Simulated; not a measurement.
# 3-layer arsenene (AA') in a perpendicular field

Aim: how the 3-layer arsenene (AA') screens a field along its normal, and what the field does to its bands. A positive field points along +c.

Calculated with an electronic-structure code; plane-wave DFT, PBE-D3(BJ), built-in PAW.

## 1. Set-up

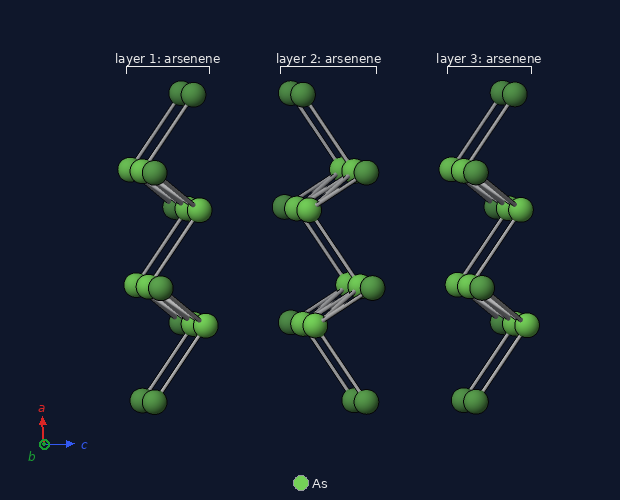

The starting structure, seen from the side, with the c axis across the page (arsenic green). 2×2×1 cells are drawn. Some periodic images of atoms are drawn too.

The cell holds 6 atoms: 6 As. Its edges and angles: a = 3.610 Å, b = 3.610 Å, c = 51.400 Å, α = 90.0°, β = 90.0°, γ = 120.0°. Regions: layer 1: arsenene, 2 atoms (2 As); layer 2: arsenene, 2 atoms (2 As); layer 3: arsenene, 2 atoms (2 As). Vacuum lies along c.

## 2. Relaxation

The starting cell is a guess, so the in-plane lattice and the atoms are relaxed first, with the slab cut off from its images along the normal.

Input file input.yaml:

```yaml
crystal:
  lattice:
    - [3.61, 0.0, 0.0]
    - [-1.805, 3.1263517077, 0.0]
    - [0.0, 0.0, 51.3999999983]
  atoms:
    - { symbol: As, position: [0.6666666667, 0.3333333333, 0.4007782101] }
    - { symbol: As, position: [0.3333333333, 0.6666666667, 0.4280155642] }
    - { symbol: As, position: [0.3333333333, 0.6666666667, 0.486381323] }
    - { symbol: As, position: [0.6666666667, 0.3333333333, 0.513618677] }
    - { symbol: As, position: [0.6666666667, 0.3333333333, 0.5719844358] }
    - { symbol: As, position: [0.3333333333, 0.6666666667, 0.5992217899] }
  periodic: [true, true, false]
kpoints:
  mp_grid: { grid: [12, 12, 1] }
hamiltonian:
  xc: pbe
  dispersion: d3bj
scf:
  occupations: { method: fermi_dirac, width: 0.05 }
  convergence: { dr2_threshold: 1.0e-09 }
relax:
  f_tol: 0.004
  max_steps: 90
  cell: {}
output:
  write_potential: true
  write_density: true
  volumetric_format: npy
```

Launch:

```bash
$ dft run input.yaml --threads 4 --pin off --max-ram 8192MiB --backend cpu --events-out ev --progress --plain --runs-dir out
```

Numbers of over 12 decimals in the logs are rounded to 6 here.

The log of the run:

```text
Warning: relax.cell: scf.convergence.dr2_threshold = 1e-9 eV is looser than the 1.47044407391e-10 eV advised for a relaxation that steers and ends on the stress (1e-10 eV for each atom of the cell: 6, times the square of relax.cell.stress_2d_tol = 0.05 N/m over 20.2 Å (the atoms' height at the walk's start and 5 Å past either face), 2.475e-2 GPa, over a crystal's default 0.05). What an SCF threshold leaves in a stress goes as its square root, and in the free energy as the threshold itself, and one threshold admits the most on a small cell: [figures from the program's tests cut] Set scf.convergence.dr2_threshold to 1.47044407391e-10 eV or tighter. [rest of the remark cut]
Engine: dft, x86_64-unknown-linux-gnu
Pseudopotentials: kind: paw
Pseudopotential: As, paw, valence charge 15, recommended cutoff 420 eV (normal), As.paw
Functional definition: PBE
  parameter kappa = 0.804
  parameter beta = 0.066725
  exchange = pbe_x(kappa = kappa, mu = beta*pi^2/3)
  correlation = pbe_c(beta = beta)
Crystal: 6 atoms, lattice volume = 580.107 Å³
Basis set: ecut = 420 eV, 11223 PW (Γ), exchange–correlation on 50×50×720 points (8 copies of the dense FFT grid, shifted against one another)
Bands: 54, of which v1, the nominal top of the filled ones, is band 45 counted from 1 (44 counted from 0)
Symmetry: 12 space group operations
Space group: P-3m1 (ITA 164), of the structure as read, at distance tolerance 8.3e-5 Å
k-points: 19 of 144
Non-local potential: As, projectors of the file, l = 0: 2, l = 1: 2, l = 2: 3, l = 3: 1
PAW form: soft (Blöchl's): semilocal exchange-correlation on the pseudo side does not see the compensation charge
PAW one-centre angular grid: As, 590 points (default); XC on 64 Gauss nodes
Initial density: superposition of atomic densities (neutral atoms: chi_scale 0, normalization atom), corrected by the library's trained network
Initial wavefunctions: pseudopotential atomic-orbital guess
Functional: x = pbe(κ = 0.804, μ = 0.219515), c = pbe(β = 0.066725)
SCF iter   1: F=—  HF=-29137.983207 eV  |F-HF|=—  |Δ(HF+E_count)|=         —  Δρ=1.29e-3  dr2=3.79e-2  ethr=1.77e-3  ⟨swp⟩=11.4  Hψ=4941  notcnv=0  defer=6
preconditioner: auto → LDOS  [metal: Δε(μ)=0.041 eV  Ē_g=8.824 eV  σ=0.050 eV  W_gap=0.20  n_scr=32 (ndim 8)  ℏωp=8.4 eV  f_vac=0.730  D(μ)=2.79/eV (n_scr^D=14)  β→1.0]
SCF iter   2: F=—  HF=-29137.976729 eV  |F-HF|=—  |Δ(HF+E_count)|=   6.48e-3  Δρ=9.20e-4  dr2=8.44e-3  ethr=4.21e-5  ⟨swp⟩=3.1  Hψ=2532  notcnv=0  defer=28
SCF iter   3: F=—  HF=-29137.974496 eV  |F-HF|=—  |Δ(HF+E_count)|=   2.23e-3  Δρ=2.53e-4  dr2=3.70e-3  ethr=9.38e-6  ⟨swp⟩=3.0  Hψ=2242  notcnv=0  defer=28
SCF iter   4: F=—  HF=-29137.974161 eV  |F-HF|=—  |Δ(HF+E_count)|=   3.35e-4  Δρ=1.24e-4  dr2=1.09e-3  ethr=4.11e-6  ⟨swp⟩=2.0  Hψ=1206  notcnv=0  defer=28
SCF iter   5: F=—  HF=-29137.974033 eV  |F-HF|=—  |Δ(HF+E_count)|=   1.28e-4  Δρ=5.66e-5  dr2=1.25e-4  ethr=1.21e-6  ⟨swp⟩=2.2  Hψ=1257  notcnv=0  defer=28
SCF iter   6: F=—  HF=-29137.974007 eV  |F-HF|=—  |Δ(HF+E_count)|=   2.59e-5  Δρ=2.14e-5  dr2=8.39e-6  ethr=1.39e-7  ⟨swp⟩=3.3  Hψ=2210  notcnv=0  defer=28
SCF iter   7: F=—  HF=-29137.974044 eV  |F-HF|=—  |Δ(HF+E_count)|=   3.64e-5  Δρ=4.94e-6  dr2=4.56e-7  ethr=9.32e-9  ⟨swp⟩=2.5  Hψ=1334  notcnv=0  defer=28
SCF iter   8: F=—  HF=-29137.974052 eV  |F-HF|=—  |Δ(HF+E_count)|=   8.71e-6  Δρ=1.77e-6  dr2=3.17e-8  ethr=5.06e-10  ⟨swp⟩=2.9  Hψ=1949  notcnv=0  defer=28
SCF iter   9: F=—  HF=-29137.974052 eV  |F-HF|=—  |Δ(HF+E_count)|=   4.79e-8  Δρ=6.18e-7  dr2=5.84e-9  ethr=3.52e-11  ⟨swp⟩=3.0  Hψ=2036  notcnv=0  defer=28
SCF iter  10: F=-29137.974052 eV  HF=-29137.974052 eV  |F-HF|=2.00e-9  |Δ(HF+E_count)|=   3.59e-9  Δρ=1.58e-7  dr2=2.43e-10  ethr=1.11e-12  ⟨swp⟩=8.6  Hψ=7898  notcnv=0
SCF 1 converged in 10 iterations: F = -29137.974052 eV  dr2 = 2.43e-10
  greatest PAW one-centre occupation: 0.999 electrons in one spin orbital (limit 2), on the As atom at site 5 (counted from 0), in its partial waves of l = 2
relax step   1: F+E_penalty+E_count = -29137.97405235 eV  Δ(F+E_penalty+E_count) = +0.000e0 eV  max|allowed force component| = 5.753e-1 eV/Å  Δτ_max = 0.0000 Å  P = -0.151 N/m  Ω = 580.107 Å³  fix = [c, alpha, beta]  reactions: c +0.000 N/m  (10 SCF iters, accepted)
Crystal: 6 atoms, lattice volume = 587.205 Å³
Basis set: ecut = 420 eV, 11319 PW (Γ), exchange–correlation on 50×50×720 points (8 copies of the dense FFT grid, shifted against one another)
Initial density: handed on by an earlier stage of this run
Initial wavefunctions: those handed on with the density
iter 1 solved again at ethr=1.23e-4 eV; its pass at ethr=3.10e-3 eV (dr2=1.10e-1 eV) is discarded
SCF iter   1: F=—  HF=-29138.114831 eV  |F-HF|=—  |Δ(HF+E_count)|=         —  Δρ=5.32e-3  dr2=1.08e-1  ethr=1.23e-4  ⟨swp⟩=2.2  Hψ=5263  notcnv=0
preconditioner: auto → LDOS  [metal: Δε(μ)=0.105 eV  Ē_g=8.857 eV  σ=0.050 eV  W_gap=0.41  n_scr=32 (ndim 8)  ℏωp=8.4 eV  f_vac=0.723  D(μ)=1.58/eV (n_scr^D=10)  β→1.0]
SCF iter   2: F=—  HF=-29138.118310 eV  |F-HF|=—  |Δ(HF+E_count)|=   3.48e-3  Δρ=1.61e-3  dr2=4.34e-2  ethr=1.20e-4  ⟨swp⟩=3.3  Hψ=1712  notcnv=0
SCF iter   3: F=—  HF=-29138.109270 eV  |F-HF|=—  |Δ(HF+E_count)|=   9.04e-3  Δρ=5.47e-4  dr2=7.27e-3  ethr=4.82e-5  ⟨swp⟩=3.0  Hψ=1698  notcnv=0
SCF iter   4: F=—  HF=-29138.108423 eV  |F-HF|=—  |Δ(HF+E_count)|=   8.47e-4  Δρ=1.38e-4  dr2=3.84e-4  ethr=8.08e-6  ⟨swp⟩=2.6  Hψ=1438  notcnv=0
SCF iter   5: F=—  HF=-29138.108361 eV  |F-HF|=—  |Δ(HF+E_count)|=   6.21e-5  Δρ=5.69e-5  dr2=1.82e-4  ethr=4.26e-7  ⟨swp⟩=3.9  Hψ=2256  notcnv=0
SCF iter   6: F=—  HF=-29138.108342 eV  |F-HF|=—  |Δ(HF+E_count)|=   1.85e-5  Δρ=2.02e-5  dr2=1.98e-5  ethr=2.02e-7  ⟨swp⟩=1.9  Hψ=1089  notcnv=0
SCF iter   7: F=—  HF=-29138.108340 eV  |F-HF|=—  |Δ(HF+E_count)|=   2.70e-6  Δρ=7.10e-6  dr2=7.91e-7  ethr=2.20e-8  ⟨swp⟩=2.8  Hψ=1337  notcnv=0
SCF iter   8: F=—  HF=-29138.108350 eV  |F-HF|=—  |Δ(HF+E_count)|=   9.88e-6  Δρ=2.42e-6  dr2=1.01e-7  ethr=8.79e-10  ⟨swp⟩=3.4  Hψ=1860  notcnv=0  defer=1
SCF iter   9: F=—  HF=-29138.108350 eV  |F-HF|=—  |Δ(HF+E_count)|=   6.98e-8  Δρ=1.58e-6  dr2=3.39e-8  ethr=1.12e-10  ⟨swp⟩=2.9  Hψ=2079  notcnv=0  defer=1
SCF iter  10: F=-29138.108350 eV  HF=-29138.108350 eV  |F-HF|=5.46e-11  |Δ(HF+E_count)|=   6.99e-9  Δρ=2.57e-7  dr2=8.59e-10  ethr=1.11e-12  ⟨swp⟩=10.3  Hψ=7820  notcnv=0
SCF 2 converged in 10 iterations: F = -29138.108350 eV  dr2 = 8.59e-10
[...]
relax step   6: F+E_penalty+E_count = -29138.34376917 eV  Δ(F+E_penalty+E_count) = -3.908e-3 eV  max|allowed force component| = 3.217e-2 eV/Å  Δτ_max = 0.0704 Å  P = +0.152 N/m  Ω = 566.004 Å³  energy of the carried Pulay correction = +4.474e-4 eV  fix = [c, alpha, beta]  reactions: c +0.000 N/m  (9 SCF iters, accepted)
relax step   7: F+E_penalty+E_count = -29138.34343621 eV  Δ(F+E_penalty+E_count) = +3.330e-4 eV  max|allowed force component| = 3.770e-2 eV/Å  Δτ_max = 0.0188 Å  P = -0.313 N/m  Ω = 569.491 Å³  energy of the carried Pulay correction = +3.358e-4 eV  fix = [c, alpha, beta]  (8 SCF iters, rejected (line search))
relax step   8: F+E_penalty+E_count = -29138.34410686 eV  Δ(F+E_penalty+E_count) = -3.377e-4 eV  max|allowed force component| = 6.190e-3 eV/Å  Δτ_max = 0.0091 Å  P = +0.027 N/m  Ω = 566.983 Å³  energy of the carried Pulay correction = +4.160e-4 eV  fix = [c, alpha, beta]  reactions: c +0.000 N/m  (7 SCF iters, accepted)
relax step   9: F+E_penalty+E_count = -29138.34433179 eV  Δ(F+E_penalty+E_count) = -2.249e-4 eV  max|allowed force component| = 4.044e-3 eV/Å  Δτ_max = 0.0239 Å  P = -0.026 N/m  Ω = 567.189 Å³  energy of the carried Pulay correction = +4.094e-4 eV  fix = [c, alpha, beta]  reactions: c -0.000 N/m  (8 SCF iters, accepted)
relax step  10: F+E_penalty+E_count = -29138.34430921 eV  Δ(F+E_penalty+E_count) = +2.258e-5 eV  max|allowed force component| = 9.020e-3 eV/Å  Δτ_max = 0.0063 Å  P = +0.114 N/m  Ω = 566.291 Å³  energy of the carried Pulay correction = +4.382e-4 eV  fix = [c, alpha, beta]  (7 SCF iters, rejected (line search))
relax step  11: F+E_penalty+E_count = -29138.34434532 eV  Δ(F+E_penalty+E_count) = -1.353e-5 eV  max|allowed force component| = 4.083e-4 eV/Å  Δτ_max = 0.0031 Å  P = -0.001 N/m  Ω = 567.048 Å³  energy of the carried Pulay correction = +4.139e-4 eV  fix = [c, alpha, beta]  reactions: c -0.000 N/m  (6 SCF iters, accepted)
Basis set: ecut = 420 eV, 10917 PW (Γ), exchange–correlation on 48×48×720 points (8 copies of the dense FFT grid, shifted against one another)
Initial wavefunctions: pseudopotential atomic-orbital guess (no wavefunctions were taken with the density)
iter 1 solved again at ethr=8.22e-8 eV; its pass at ethr=3.10e-3 eV (dr2=7.39e-5 eV) is discarded
SCF iter   1: F=—  HF=-29138.344004 eV  |F-HF|=—  |Δ(HF+E_count)|=         —  Δρ=7.37e-6  dr2=9.29e-8  ethr=8.22e-8  ⟨swp⟩=6.1  Hψ=8778  notcnv=0
preconditioner: auto → Resta (q_TF=auto, 2.008 Å⁻¹)  ε∞=1.9  [insulator: Δε(μ)=0.994 eV  Ē_g=8.825 eV  σ=0.050 eV  W_gap=1.00  n_scr=32 (ndim 8)  ℏωp=8.5 eV  f_vac=0.698  D(μ)=0.00/eV (n_scr^D=0)  ε∞_Penn≈1.9  vacuum switching on, ρ_ref=5.6e-3 e/Å³]
SCF iter   2: F=—  HF=-29138.343951 eV  |F-HF|=—  |Δ(HF+E_count)|=   5.37e-5  Δρ=4.44e-6  dr2=4.08e-8  ethr=1.03e-10  ⟨swp⟩=4.2  Hψ=2967  notcnv=0
SCF iter   3: F=—  HF=-29138.343951 eV  |F-HF|=—  |Δ(HF+E_count)|=   2.41e-8  Δρ=1.53e-6  dr2=4.68e-9  ethr=4.54e-11  ⟨swp⟩=2.0  Hψ=1338  notcnv=0
SCF iter   4: F=—  HF=-29138.343951 eV  |F-HF|=—  |Δ(HF+E_count)|=   3.37e-9  Δρ=3.61e-7  dr2=6.34e-9  ethr=5.20e-12  ⟨swp⟩=3.0  Hψ=1995  notcnv=0
SCF iter   5: F=-29138.343951 eV  HF=-29138.343951 eV  |F-HF|=3.64e-12  |Δ(HF+E_count)|=  9.24e-10  Δρ=1.52e-7  dr2=1.02e-10  ethr=1.11e-12  ⟨swp⟩=12.1  Hψ=7023  notcnv=0
SCF 12 converged in 5 iterations: F = -29138.343951 eV  dr2 = 1.02e-10
relax step  12: F+E_penalty+E_count = -29138.34395055 eV  Δ(F+E_penalty+E_count) = +3.948e-4 eV  max|allowed force component| = 3.854e-4 eV/Å  Δτ_max = 0.0000 Å  P = -0.004 N/m  Ω = 567.048 Å³  fix = [c, alpha, beta]  reactions: c -0.000 N/m  stress off target by 3.93e-3 N/m on what of the cell is left free  SCF on the basis re-selected at this cell (its energy is not comparable with the rows above)  (5 SCF iters)
basis re-selected at this cell: Δ(F+E_penalty+E_count) = +3.948e-4 eV, ΔP = -0.003 N/m vs the last step (what re-selecting the basis moved, of the pressure what is left beyond the Pulay correction that the steps carried, after the strain that the cell walked since its last selection, with what the two solves' SCF thresholds leave and, on support functions, any second-order correction that the steps lacked; it is no measure of the basis error at this ecutwfc). The dense FFT grid was sized anew with the basis: this SCF ran on 24×24×360 points, the steps before it on 25×25×360, so part of this shift can come from that change (see relax.cell in the input reference). [rest of the remark cut]
WARN: The output density's exchange-correlation potential varies sharply where the density is thin. Do not read a vacuum level from v_tot or v_xc, or from such a field of the output density. On a cell that repeats whose density bears no net charge and no dipole along the vacuum's axis use v_es (v_loc + v_h of the components); under efield.dipole_correction with no amplitude use v_es + v_field, which holds any externa [...]
SCF converged after 5 iterations
Free energy (F): -29138.343951 eV
Harris-Foulkes:  -29138.343951 eV  (|F-HF|=3.64e-12)
Internal energy: -29138.343942 eV  (E = F + TS)
E sigma→0 (E₀):  -29138.343946 eV
Entropy (-TS):   -0.000008 eV (-0.001 meV/atom)
Fermi energy:    -4.569713 eV
--- Per-component energies (eV) ---
  E_band       = -2744.371087
  E_kinetic    = 613.875327
  E_local      = -533890.980290  (includes V_loc(G=0)·N_el)
  E_nonlocal   = -4024.455091
  E_hartree    = 266815.866979
  E_xc         = -473.965881
  E_vxc        = -473.023848  (∫ρ·V_xc dr)
  E_paw        = -11007.235830  (= ΣΔE_a)
  E_vpaw       = 1398.482044  (= ΣTr[D̂ρ^β])
  E_aug_tail   = 0.000042  (compensation charges beyond the density's cutoff)
  E_ewald      = 252830.163625
  E_disp       = -1.612824  (pairwise vdW)
  E_smearing   = -0.000008  (= −TS)
  E_closure    = 0.000000  (closes the sum)
  Σ components = -29138.343951   (vs F -29138.343951, Δ=0.00e0)
--- Forces (eV/Å), atoms counted from 1 ---
  atom   1  As     0.00000000     0.00000000    -0.00027795
  atom   2  As     0.00000000    -0.00000000    -0.00038536
  atom   3  As    -0.00000000    -0.00000000     0.00016384
  atom   4  As    -0.00000000     0.00000000    -0.00016384
  atom   5  As     0.00000000     0.00000000     0.00038536
  atom   6  As     0.00000000    -0.00000000     0.00027795
  max |Σ_I F_I| component: 1.16e-18 eV/Å
--- 2D stress c σ (N/m, compression-positive) ---
       -0.003932      -0.000000       0.000000
       -0.000000      -0.003932       0.000000
        0.000000       0.000000      -0.000000
  P = ½ c Tr σ = -0.0039 N/m
--- Band table (eV; the first three rows and the last of 19) ---
  k-point 0: bands = [... 41 lower, -5.2738, -5.2582, -5.2582, -5.1933, -3.4031, -3.0764, -2.8597, -1.8306, ... 5 higher]
  k-point 1: bands = [... 41 lower, -5.5194, -5.4888, -5.4729, -5.1305, -2.7688, -2.5363, -2.3675, -1.9585, ... 5 higher]
  k-point 2: bands = [... 41 lower, -5.9632, -5.9469, -5.8262, -5.1093, -3.1758, -3.0054, -2.8272, -1.2864, ... 5 higher]
  k-point 18: bands = [... 41 lower, -7.4013, -7.4013, -7.1082, -7.1082, -3.7510, -3.4467, -3.1414, -1.3616, ... 5 higher]
  the weakly bound empty levels are not read free of the cell's end (no_gap_told)
--- Relaxed structure (11 steps of the walk, 9 accepted, 1 SCFs on fresh bases) ---
  F+E_penalty+E_count = -29138.34395055 eV   max|allowed force component| = 3.854e-4 eV/Å   (the final SCF, on the basis selected at the relaxed cell)
  cell:  # Å, volume = 567.0485 Å³
    - [3.569137, 0.0, 0]
    - [-1.784568, 3.090963, 0]
    - [0, 0, 51.3999999983]
  atoms:
    - { symbol: As, position: [0.666667, 0.333333, 0.384689] }
    - { symbol: As, position: [0.333333, 0.666667, 0.411900] }
    - { symbol: As, position: [0.333333, 0.666667, 0.486395] }
    - { symbol: As, position: [0.666667, 0.333333, 0.513605] }
    - { symbol: As, position: [0.666667, 0.333333, 0.588100] }
    - { symbol: As, position: [0.333333, 0.666667, 0.615311] }
```

Wall time 80 s (4 threads of Intel Xeon Platinum 8488C (Sapphire Rapids), shared host); peak memory 1.3 GiB.

Relaxation path:

```
step  energy less that of the first step (eV)  largest force component (eV/Å)  volume (Å³)
   1                                   0.0000                          0.5753       580.11
   2                                  -0.1343                          0.4851       587.21
   3                                  -0.2588                          0.2141       581.14
   4                                  -0.3373                          0.1340       569.36
   5                                  -0.3658                          0.1530       568.07
   6                                  -0.3697                          0.0322       566.00
   7                                  -0.3694                          0.0377       569.49
   8                                  -0.3701                          0.0062       566.98
   9                                  -0.3703                          0.0040       567.19
  10                                  -0.3703                          0.0090       566.29
  11                                  -0.3703                          0.0004       567.05
 12*                                  -0.3699                          0.0004       567.05
```

Relaxation steps marked * repeat the geometry before them on a plane-wave basis chosen anew for their cell, so energy and pressure can jump there. Relaxation steps 7, 10 were tried and not accepted.

The run keeps the 12 symmetry operations that it works with, so distortions that break them were not tested.

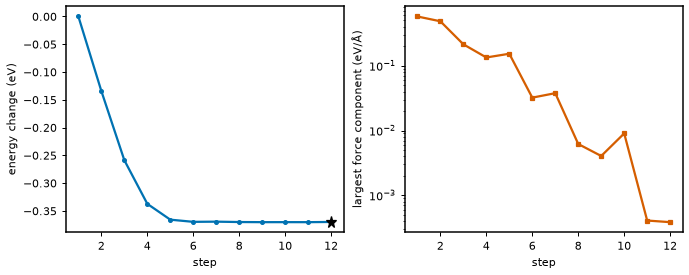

Energy and largest force along the relaxation. Stars mark steps on a basis chosen anew.

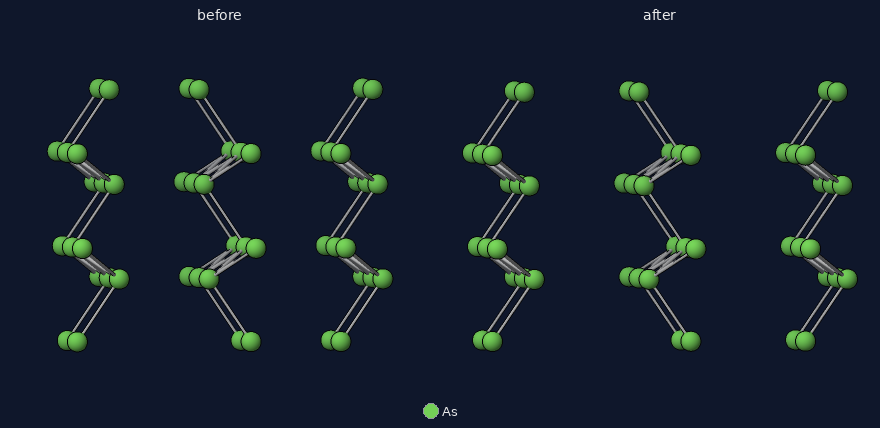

The structure before and after the relaxation, drawn at the same scale.

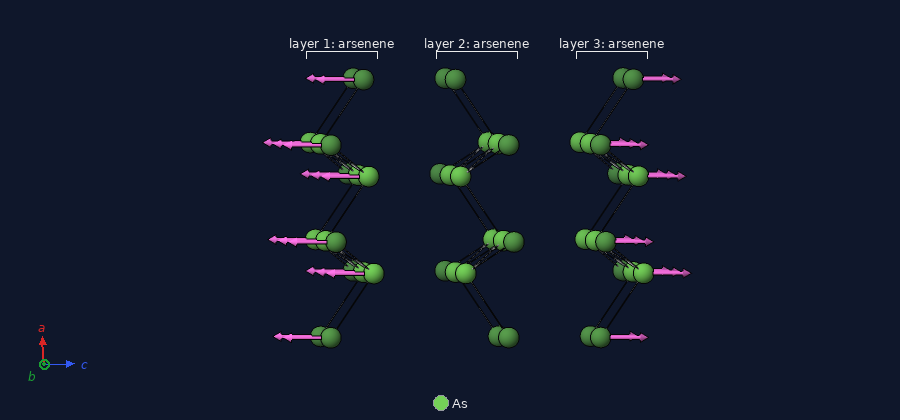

Displacements in the relaxation, exaggerated, measured against the changing cell; the longest in the cell stands for 0.83 Å. 2×2×1 cells are drawn. Some periodic images of atoms are drawn too.

```
cell as run  before  after  change
      a (Å)   3.610  3.569  -1.1 %
      b (Å)   3.610  3.569  -1.1 %
```

The atoms that moved most (Å, along periodic axes as changes of fractional coordinates times the final cell, across vacuum about the mean position):

```
atom     dx     dy      dz  length
 As5  0.000  0.000   0.828   0.828
 As2  0.000  0.000  -0.828   0.828
 As1  0.000  0.000  -0.827   0.827
 As6  0.000  0.000   0.827   0.827
```

The relaxed structure:

```cif
data_structure
_symmetry_space_group_name_H-M 'P 1'
_symmetry_Int_Tables_number 1
_cell_length_a 3.5691
_cell_length_b 3.5691
_cell_length_c 51.4000
_cell_angle_alpha 90.000
_cell_angle_beta 90.000
_cell_angle_gamma 120.000
_cell_volume 567.05
loop_
_atom_site_label
_atom_site_type_symbol
_atom_site_fract_x
_atom_site_fract_y
_atom_site_fract_z
_atom_site_occupancy
As1 As 0.66667 0.33333 0.38469 1
As2 As 0.33333 0.66667 0.41190 1
As3 As 0.33333 0.66667 0.48639 1
As4 As 0.66667 0.33333 0.51361 1
As5 As 0.66667 0.33333 0.58810 1
As6 As 0.33333 0.66667 0.61531 1
```

The lattice constant a goes from 3.610 to 3.569 Å.

(Continued in part 2 of 3.)

[Logs are printed without paths, hosts, clocks, repeated set-up lines and the standing remarks that a program may print on its own settings, such as how far it seeks lower states.]

[Hosts, paths, dates, database ids (printed as entryN), source tags and the programs' standing remarks are cut or masked in the printed files.]

[Maps of the electrostatic potential energy from the program leave out the sawtooth potential of an applied field or a dipole correction, so their vacuum need not be flat; planar profiles and work functions include it.]
